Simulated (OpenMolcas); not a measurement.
## Run report: TiHCl₃O, excited-state calculation (part 1 of 3)

- system: TiHCl₃O, SMILES Cl[Ti](Cl)(Cl)O
- method: CASPT2/ANO-S-VDZP (OpenMolcas 26.06)

Some settings of this run were made unusual or wrong on purpose. The geometry comes from this level: PBE0-D4/def2-TZVP.

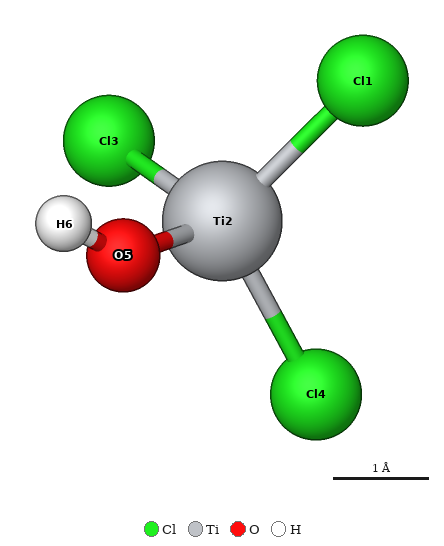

**Figure 1.** The structure (ball-and-stick view, seen at a tilt; atoms are numbered from 1 in the order of the input). Sticks mark near contacts.

The input
```
* Cl3HOTi CASPT2

&gateway
  coord
  6
  bohr
  Cl    -3.07883629    -1.57098602     2.57153931
  Ti    -0.15227413    -0.65662314    -0.17702954
  Cl     3.32085351    -2.57562112     0.92231863
  Cl    -1.31033609    -1.84951275    -3.94565366
  O      0.36261955     2.59996079    -0.16523765
  H      0.85801125     4.05276334     0.79404402
  basis=ANO-S-VDZP
  group=NoSym
  ricd

&seward

&rasscf
  fileorb=$CurrDir/step2.RasOrb
  spin=1
  nactel=6 0 0
  inactive=38
  ras2=8
  ciroot=2 2 1
  orblisting=Nothing
  orbappear=Compact

&caspt2
  multistate=all
  ipea=3
```

Command:
```bash
export MOLCAS_MEM=1860
pymolcas step9.inp > step9.log
```

Log
```
--- Start Module: gateway ---

                                              &GATEWAY

                       available to each process: 1.9 GB of memory, 1 thread

++    Symmetry information:
      ---------------------

                    Character Table for C1

                             E
                    a        1  x, y, xy, Rz, z, xz, Ry, yz, Rx, I
--

++    Basis set information:
      ----------------------

      Basis set label: CL.ANO-S...4S3P1D.

      Electronic valence basis set:
      ------------------
      Associated Effective Charge  17.000000 au
      Associated Actual Charge     17.000000 au
      Nuclear Model: Point charge

      Shell  nPrim  nBasis  Cartesian Spherical Contaminant
         s      13       4        X
         p      10       3        X
         d       4       1                 X

      Basis set label: TI.ANO-S...5S4P2D1F.

      Electronic valence basis set:
      ------------------
      Associated Effective Charge  22.000000 au
      Associated Actual Charge     22.000000 au
      Nuclear Model: Point charge

      Shell  nPrim  nBasis  Cartesian Spherical Contaminant
         s      17       5        X
         p      12       4        X
         d       9       2                 X
         f       4       1                 X

      Basis set label: CL.ANO-S...4S3P1D.

      Electronic valence basis set:
      ------------------
      Associated Effective Charge  17.000000 au
      Associated Actual Charge     17.000000 au
      Nuclear Model: Point charge

      Shell  nPrim  nBasis  Cartesian Spherical Contaminant
         s      13       4        X
         p      10       3        X
         d       4       1                 X

      Basis set label: O.ANO-S...3S2P1D.

      Electronic valence basis set:
      ------------------
      Associated Effective Charge   8.000000 au
      Associated Actual Charge      8.000000 au
      Nuclear Model: Point charge

      Shell  nPrim  nBasis  Cartesian Spherical Contaminant
         s      10       3        X
         p       6       2        X
         d       3       1                 X

      Basis set label: H.ANO-S...2S1P.

      Electronic valence basis set:
      ------------------
      Associated Effective Charge   1.000000 au
      Associated Actual Charge      1.000000 au
      Nuclear Model: Point charge

      Shell  nPrim  nBasis  Cartesian Spherical Contaminant
         s       7       2        X
         p       3       1        X
--

++    Molecular structure info:
      -------------------------

                    ************************************************
                    **** Cartesian Coordinates / bohr, angstrom ****
                    ************************************************

     Center  Label                x              y              z                     x              y              z
        1      CL1             -3.078836      -1.570986       2.571539             -1.629250      -0.831330       1.360800
        2      TI2             -0.152274      -0.656623      -0.177030             -0.080580      -0.347470      -0.093680
        3      CL3              3.320854      -2.575621       0.922319              1.757320      -1.362960       0.488070
        4      CL4             -1.310336      -1.849513      -3.945654             -0.693400      -0.978720      -2.087950
        5      O5               0.362620       2.599961      -0.165238              0.191890       1.375840      -0.087440
        6      H6               0.858011       4.052763       0.794044              0.454040       2.144630       0.420190

                    ***************************************
                    *    InterNuclear Distances / bohr    *
                    ***************************************

               1 CL1           2 TI2           3 CL3           4 CL4           5 O5            6 H6
    1 CL1      0.000000
    2 TI2      4.117700        0.000000
    3 CL3      6.684703        4.117491        0.000000
    4 CL4      6.758622        4.119056        6.758129        0.000000
    5 O5       6.060558        3.297058        6.059750        6.073561        0.000000
    6 H6       7.091179        4.913449        7.072307        7.874219        1.810047        0.000000

                    *******************************************
                    *    InterNuclear Distances / angstrom    *
                    *******************************************

               1 CL1           2 TI2           3 CL3           4 CL4           5 O5            6 H6
    1 CL1      0.000000
    2 TI2      2.178993        0.000000
    3 CL3      3.537392        2.178883        0.000000
    4 CL4      3.576509        2.179710        3.576248        0.000000
    5 O5       3.207109        1.744728        3.206682        3.213990        0.000000
    6 H6       3.752490        2.600085        3.742504        4.166857        0.957836        0.000000
--

            Nuclear Potential Energy            537.72716969 au

--- Stop Module: gateway /rc=_RC_ALL_IS_WELL_ ---
--- Module gateway spent 1 second ---

--- Start Module: seward ---

                                              &SEWARD

                       available to each process: 1.9 GB of memory, 1 thread

               SEWARD will generate:
                  Multipole Moment integrals up to order  2
                  Kinetic Energy integrals
                  Nuclear Attraction integrals (point charge)
                  One-Electron Hamiltonian integrals
                  Velocity integrals
                  Orbital angular momentum around ( -0.2237  -1.1509  -0.1538 )
                  Velocity quadrupole around ( -0.2237  -1.1509  -0.1538 )
                  RI decomposed two-electron repulsion integrals stored Cholesky style
                   - acCD auxiliary basis
                   - CD Threshold:   1.00E-04

                   Integrals are discarded if absolute value <: 1.00E-14
                   Integral cutoff threshold is set to       <: 1.00E-16

            Nuclear Potential Energy            537.72716969 au

      Basis set specifications :
      Symmetry species         a
      Basis functions          107

--- Stop Module: seward /rc=_RC_ALL_IS_WELL_ ---
--- Module seward spent 2 seconds ---

--- Start Module: rasscf ---

                                              &RASSCF

                       available to each process: 1.9 GB of memory, 1 thread

      Header of the ONEINT file:
      --------------------------

      OrdInt status: non-squared

      Cartesian coordinates in angstrom:
      -----------------------------------------------------
      No.  Label        X            Y            Z
      -----------------------------------------------------
       1   CL1       -1.62925000  -0.83133000   1.36080000
       2   TI2       -0.08058000  -0.34747000  -0.09368000
       3   CL3        1.75732000  -1.36296000   0.48807000
       4   CL4       -0.69340000  -0.97872000  -2.08795000
       5   O5         0.19189000   1.37584000  -0.08744000
       6   H6         0.45404000   2.14463000   0.42019000
      -----------------------------------------------------
      Nuclear repulsion energy =  537.72716969

++    Wave function specifications:
      -----------------------------

      Number of closed shell electrons          76
      Number of electrons in active shells       6
      Max number of holes in RAS1 space          0
      Max nr of electrons in RAS3 space          0
      Number of inactive orbitals               38
      Number of active orbitals                  8
      Number of secondary orbitals              61
      Spin quantum number                      0.0
      State symmetry                             1
--

++    Orbital specifications:
      -----------------------

      Symmetry species                           1
                                                 a
      Frozen orbitals                            0
      Inactive orbitals                         38
      Active orbitals                            8
      RAS1 orbitals                              0
      RAS2 orbitals                              8
      RAS3 orbitals                              0
      Secondary orbitals                        61
      Deleted orbitals                           0
      Number of basis functions                107
--

++    CI expansion specifications:
      ----------------------------

      Number of CSFs                          1176
      Number of spin combinations             1596
      Number of determinants                  3136
      Number of root(s) required                 2
      Root chosen for geometry opt.              2
      CI roots used                              1     2
      weights                                0.500 0.500
      highest root included in the CI            2
      max. size of the explicit Hamiltonian    200
--

++    Optimization specifications:
      ----------------------------

      RASSCF algorithm: LK RI/DF
      Maximum number of macro iterations       200
      Maximum number of SX iterations          100
      Threshold for RASSCF energy            1.000E-08
      Threshold for max MO rotation          1.000E-01
      Threshold for max BLB element          1.000E-04
      Level shift parameter                  5.000E-01
      Make Quasi-Newton update
--

      The MO-coefficients are taken from the file:
      step2.RasOrb
      Title: RASSCF average (pseudo-natural) orbitals

      Total molecular charge    0.00

      ************************************************************************************************************************
      *                                            Wave function control section                                             *
      ************************************************************************************************************************

                                         RASSCF iterations: Energy and convergence statistics
                                         ----------------------------------------------------

          iter iter root      energy       change     param      element    value   shift minimum  type update hh:mm:ss
 Nr of preliminary CI iterations:   4
      Total energies have been shifted. Add                -2000.00 au
        1   1    6    0  -302.63546478    0.00E+00   4.29E-04   41  59 1 -9.38E-05   0.30   0.00    SX    NO    0:00:00
        2   1    6    0  -302.63546494   -1.60E-07* -2.12E-04   30  41 1  2.73E-05   0.30   0.00    SX    NO    0:00:00
        3   1    6    0  -302.63546497   -2.78E-08* -1.42E-04   40  52 1  2.10E-05   0.30   0.00    SX    NO    0:00:00
        4   6    6    0  -302.63547595   -1.10E-05*  3.13E-04   41  59 1  7.61E-05   0.30   0.00    SX    NO    0:00:00
        5   1    6    0  -302.63547604   -9.56E-08*  2.38E-04   30  50 1  2.44E-05   0.30   1.44    QN   YES    0:00:00
        6   4    5    0  -302.63547608   -3.26E-08* -1.08E-04   40  52 1 -1.73E-05   0.30   1.04    QN   YES    0:00:00
        7   1    5    0  -302.63547608   -3.73E-09   7.43E-05   40  52 1 -1.05E-05   0.30   1.34    QN   YES    0:00:00
      Convergence after  7 iterations
        8   1    5    0  -302.63547608   -1.25E-09   7.43E-05   41  59 1 -4.41E-06   0.30   1.34    QN   YES    0:00:00

      ************************************************************************************************************************
                                                      Wave function printout:
                       occupation of active orbitals, and spin coupling of open shells (u,d: Spin up or down)
      ************************************************************************************************************************

      Note: transformation to natural orbitals
      has been made, which may change the order of the CSFs.

      printout of CI-coefficients larger than  0.05 for root  1
      energy=   -2302.698181
      conf/sym  11111111     Coeff  Weight
             1  22200000   0.94981 0.90213
             4  u22d0000  -0.06471 0.00419
            14  22u0000d  -0.08888 0.00790
            15  2u20d000  -0.08607 0.00741
            22  u220000d   0.12671 0.01606
           100  22000002  -0.06141 0.00377
           124  2020u0d0   0.05580 0.00311
           126  20200020  -0.07094 0.00503
           137  ud20u00d   0.05670 0.00322
           139  ud2000ud  -0.05993 0.00359
           150  02200002  -0.09874 0.00975
           306  uu20d00d   0.08074 0.00652
           308  uu2000dd  -0.06927 0.00480

      printout of CI-coefficients larger than  0.05 for root  2
      energy=   -2302.572771
      conf/sym  11111111     Coeff  Weight
            11  22u0d000   0.95906 0.91980
            23  220ud000   0.05241 0.00275
            51  u2udd000  -0.06021 0.00362
            92  2200ud00   0.05070 0.00257
            97  2200u00d   0.12261 0.01503
           101  2ud02000   0.08762 0.00768
           117  u2d0u00d  -0.10725 0.01150
           427  20u0d020  -0.07379 0.00544
           453  udu0d0ud  -0.05060 0.00256
           478  02u0d002  -0.05071 0.00257
           983  uuu0d0dd  -0.05041 0.00254

      Natural orbitals and occupation numbers for root  1
      sym 1:   1.941016   1.950280   1.977988   0.005377   0.004012   0.010381   0.045735   0.065211

      Natural orbitals and occupation numbers for root  2
      sym 1:   1.959705   1.970457   1.004525   0.000544   1.000141   0.003118   0.029095   0.032414

      ************************************************************************************************************************
      *                                                    Final results                                                     *
      ************************************************************************************************************************

++    Final optimization conditions:
      ------------------------------

      Average CI energy                           -2302.63547608
      RASSCF energy for state  2                  -2302.57277101
      Super-CI energy                                -0.00000000
      RASSCF energy change                            0.00000000
      Max change in MO coefficients              -6.627E-05
      Max non-diagonal density matrix element     7.432E-05
      Maximum BLB matrix element                 -4.407E-06
      (orbital pair  41,  59 in symmetry   1)
      Norm of electronic gradient            1.985E-01
--

      Final state energy(ies):
      ------------------------

::    RASSCF root number  1 Total energy:  -2302.69818115
::    RASSCF root number  2 Total energy:  -2302.57277101
      Von Neumann Entropy (Root   1) =  0.45912

      Mulliken population analysis for root number:  1
      -----------------------------------------------

++    Molecular charges:
      ------------------

      Mulliken charges per centre
      ---------------------------

                CL1     TI2     CL3     CL4     O5      H6
      Total   17.3916 20.5574 17.3914 17.3926  8.4020  0.8650

      N-E     -0.3916  1.4426 -0.3914 -0.3926 -0.4020  0.1350

      Total electronic charge=   82.000000

      Total            charge=   -0.000000
--

      Expectation values of various properties for root number:  1
      -----------------------------------------------------------

++    Molecular properties:
      ---------------------

      Charge (e):
                      =   -0.0000
      Dipole Moment (debye):
      Origin of the operator (angstrom)=   -0.1184   -0.6090   -0.0814
                   X=  9.0270E-01               Y=  4.3730E+00               Z=  7.5114E-01           Total=  4.5280E+00
      Quadrupole Moment (debye*angstrom):
      Origin of the operator (angstrom)=   -0.1184   -0.6090   -0.0814
                  XX= -6.9385E+01              XY=  3.2443E+00              XZ=  9.4307E-01              YY= -5.5309E+01
                  YZ=  3.3337E+00              ZZ= -6.8602E+01
      In traceless form (debye*angstrom)
                  XX= -7.4297E+00              XY=  4.8665E+00              XZ=  1.4146E+00              YY=  1.3684E+01
                  YZ=  5.0006E+00              ZZ= -6.2545E+00
--

      LoProp population analysis for root number:  1
      -----------------------------------------------

++    LoProp analysis:
      ----------------

++    Static properties:
      ------------------

      LoProp Charges per center

                   CL1      TI2      CL3      CL4      O5       H6
      Nuclear     17.0000  22.0000  17.0000  17.0000   8.0000   1.0000
      Electronic -17.5047 -20.3391 -17.5043 -17.4601  -8.5772  -0.6147

      Total       -0.5047   1.6609  -0.5043  -0.4601  -0.5772   0.3853
--

      Natural Bond Order analysis for root number:  1
```

The OpenMolcas run behind this (6 atoms in its input) took 24 s (wall time) on one thread of AMD EPYC 7R43 (Zen 3). The host was shared with other jobs.
